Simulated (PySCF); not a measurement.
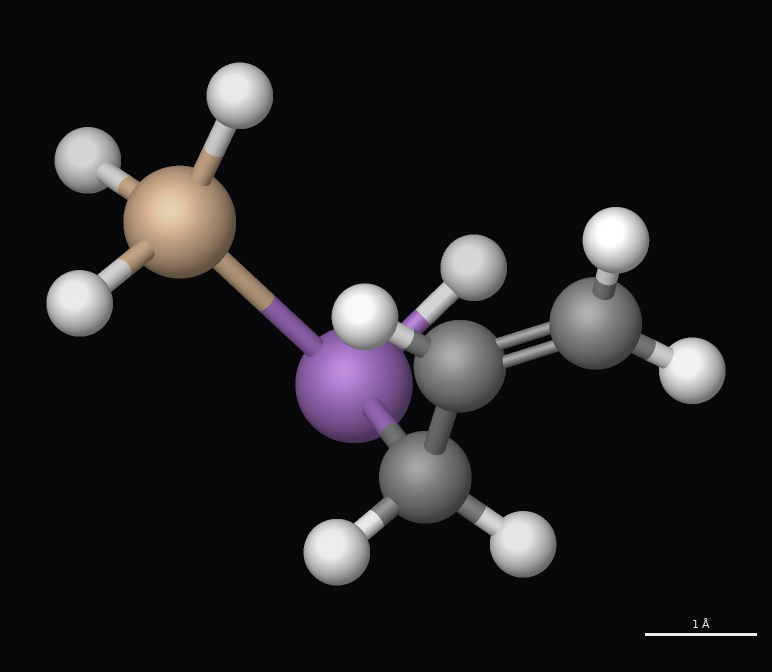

Ball-and-stick drawing of a structure. Double and triple bonds are drawn as two and three sticks. Colours: carbon grey, arsenic purple, silicon light orange, hydrogen white.

Computed geometry: GFN2-xTB optimisation. No frequency run is at hand to confirm it as a minimum.

What is the molecular formula?

Answer. C₃H₉AsSi, 14 atoms: 3 carbon, 9 hydrogen, 1 arsenic and 1 silicon.

Describe its rings.

Answer. It has no ring.

Name some functional groups or characteristic bonds that it holds.

Answer. Among them: alkene, Si–H bond.

Count the bonded pairs by element.

Answer. 5 C–H, 3 Si–H, 2 C–C, 1 C–As, 1 As–Si, 1 As–H.

Which point group does it belong to?

Answer. C1.

The parts below concern this one geometry. Atoms keep their numbers from picture to picture.

Geometry

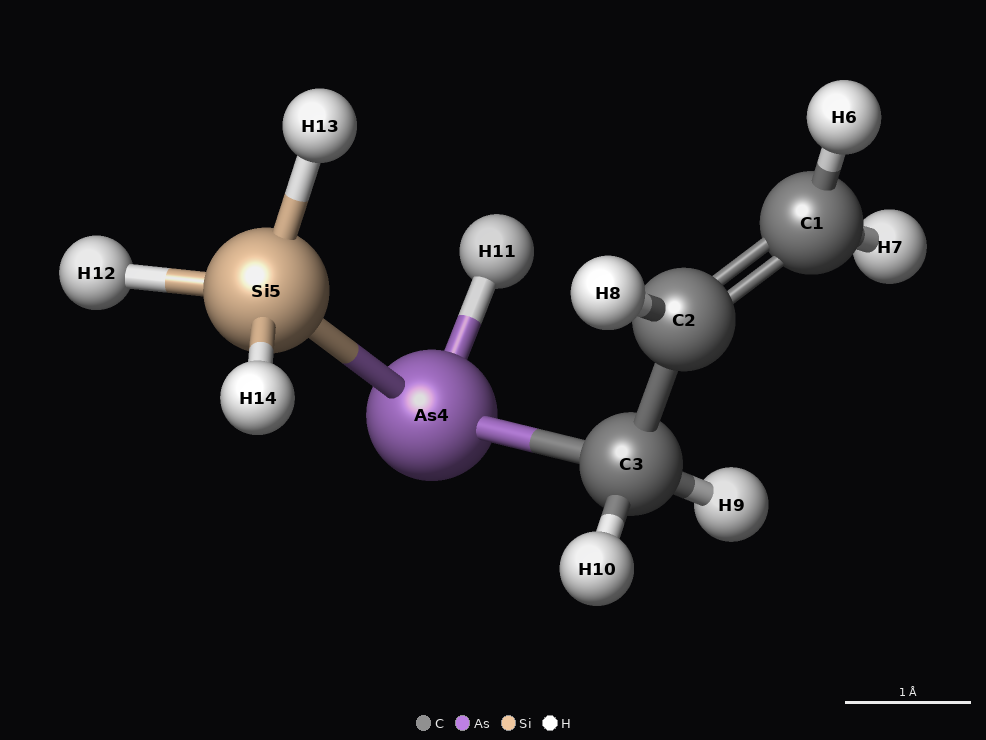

Atoms carry their numbers in the input. No frequency run is at hand to confirm it as a minimum.

Which atoms are bonded, and how long are the bonds?

| bond | length (Å) | order |
| --- | --- | --- |
| C1–C2 | 1.322 | double |
| C1–H6 | 1.077 | single |
| C1–H7 | 1.079 | single |
| C2–C3 | 1.481 | single |
| C2–H8 | 1.084 | single |
| C3–As4 | 2.005 | single |
| C3–H9 | 1.094 | single |
| C3–H10 | 1.095 | single |
| As4–Si5 | 2.329 | single |
| As4–H11 | 1.507 | single |
| Si5–H12 | 1.468 | single |
| Si5–H13 | 1.468 | single |
| Si5–H14 | 1.472 | single |

Electronic properties

No frequency run is at hand to confirm it as a minimum. Properties computed with B3LYP/pcJ-1 (pcSseg-1 on As), gas phase (PySCF 2.14.0).

What is the dipole moment?

Answer. 0.72 D.

Quadrupole coupling

No frequency run is at hand to confirm it as a minimum. Electric field gradients from the ground-state density, B3LYP/pcJ-1 (pcSseg-1 on As) (PySCF 2.14.0), non-relativistic apart from any core potentials.

Give the largest field-gradient component, the quadrupole coupling constant and the asymmetry for 75As at As4 (Q = 314 mb), 2H at H6 (Q = 2.86 mb), 2H at H7 (Q = 2.86 mb).

```csv
atom,V_zz (a.u.),e²qQ/h (MHz),η
As4,−2.382,−175.7,0.48
H6,0.327,0.220,0.06
H7,0.323,0.217,0.07
```

Spin–spin coupling

No frequency run is at hand to confirm it as a minimum. Method: B3LYP/pcJ-1 (pcSseg-1 on As) indirect spin-spin coupling, non-relativistic, gas phase (PySCF 2.14.0). Isotopes: 13C, 1H, 29Si.

Give the spin–spin coupling constants of these pairs, with the number of bonds between them: Si5/H14, Si5/H12, Si5/H13, C3/Si5, Si5/H11, C2/Si5, Si5/H9, Si5/H10.

```tsv
pair	bonds apart	J (Hz)
Si5, H14	1	−201.5
Si5, H12	1	−209.0
Si5, H13	1	−212.8
C3, Si5	2	2.3
Si5, H11	2	6.4
C2, Si5	3	−5.3
Si5, H9	3	−11.1
Si5, H10	3	−1.1
```

The geometry is semi-empirical. Around As, Si such bond lengths and angles can be off by a tenth of an ångström or more and by several degrees, and values that hang on the shape move with them.

The PySCF run behind this (14 atoms in its input) took 1.8 min on one thread of Arm Neoverse N1, with a peak memory of 1 GiB. The host was shared with other jobs.
